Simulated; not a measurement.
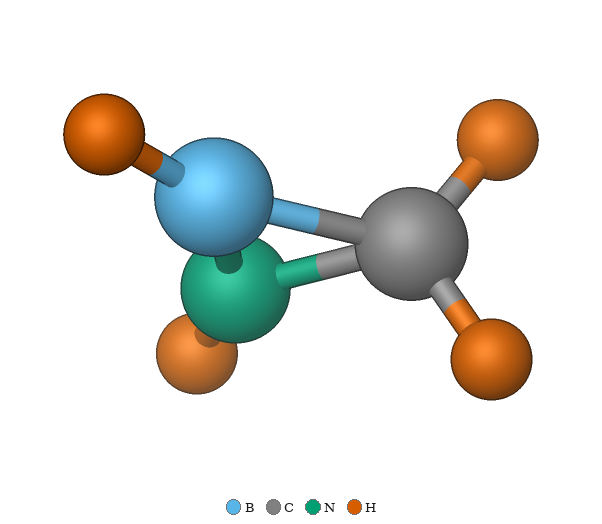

Computed geometry: PBE-D4/def2-SVP optimisation. No frequency run is at hand to confirm it as a minimum. Level of theory: RKS PBE-D4/def2-SVP.

Question: What is the dispersion correction?

Answer: −7.7 kJ/mol.

Question: Estimate the dipole moment.

Answer: 1.45 D.

The run behind this (7 atoms in its input) needed 7.5 s on 2 threads of Arm Neoverse V1. The host was shared, so the time is rough. The program was a development build.
